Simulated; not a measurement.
# Ligand exchange: C2H3AlCl2 + C3H7Cl → C2H4AlCl + C3H6Cl2

Gas-phase species: C2H3AlCl2 `C=[CH][Al]([Cl])[Cl]`, singlet; C3H7Cl (1-chloropropane) `CCCCl`, singlet; C2H4AlCl `C=[CH][AlH][Cl]`, singlet; C3H6Cl2 (1,3-dichloropropane) `ClCCCCl`, singlet. The partners trade Cl for H: Al–Cl and C–H bonds give way to Al–H and C–Cl.

Shapes, held fixed at every level: PBE0-D4/def2-TZVP. Flexible molecules stand in one conformer, not always the lowest. Programs: an electronic-structure code. The zero-point and thermal change to 298 K, harmonic and unscaled (PBE0-D4/def2-TZVP), is -9.4 kJ/mol.

| level | kind | ΔH(298 K) (kJ/mol) | less CCSD(T)/CBS estimate |
| --- | --- | --- | --- |
| HF/def2-SVP | Hartree–Fock | +231.2 | +13.0 |
| PBE-D4/def2-TZVPP | GGA | +210.0 | -8.2 |
| r2SCAN-D4/def2-TZVPP | meta-GGA | +222.5 | +4.3 |
| B3LYP-D4/def2-TZVPP | global hybrid | +215.8 | -2.4 |
| r2SCAN0-D4/def2-TZVPP | global hybrid | +224.2 | +6.0 |
| wB97X-V/def2-TZVPP | range-separated hybrid | +213.5 | -4.7 |
| CCSD(T)/def2-SVP | coupled cluster or CI | +221.2 | +3.0 |
| CCSD(T)/CBS estimate | coupled cluster or CI | +218.2 | 0.0 |

The highest level, CCSD(T)/CBS estimate, gives ΔH(298 K) = +218.2 kJ/mol; the levels span +210.0 to +231.2. The column of differences is taken from that level and isn't an error. No measured value is set beside it here. The CBS estimate extrapolates MP2 from def2-TZVPP and def2-QZVPP and adds CCSD(T) − MP2 in the triple-zeta set, cores frozen.

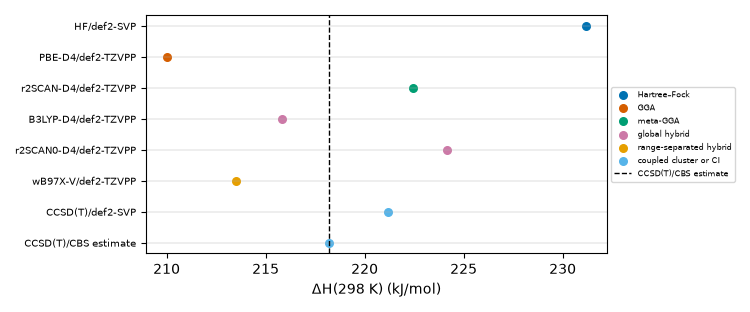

The values of the table, level by level.

Run times: 36 timed runs behind this (inputs of 8 to 11 atoms) needed 2.5 s to 7.6 min of wall time each (median 8.3 s), on 2 to 4 threads of Arm Neoverse V1 (where recorded). Among them: PBE-D4/def2-TZVPP single point (4 runs), 2.7 to 4.9 s each; PBE0-D4/def2-TZVP vibrational analysis (4 runs), 2.1 to 4.3 min each. The times give a sense of scale, and aren't a controlled comparison. Some hosts were shared, and the program was a development build.
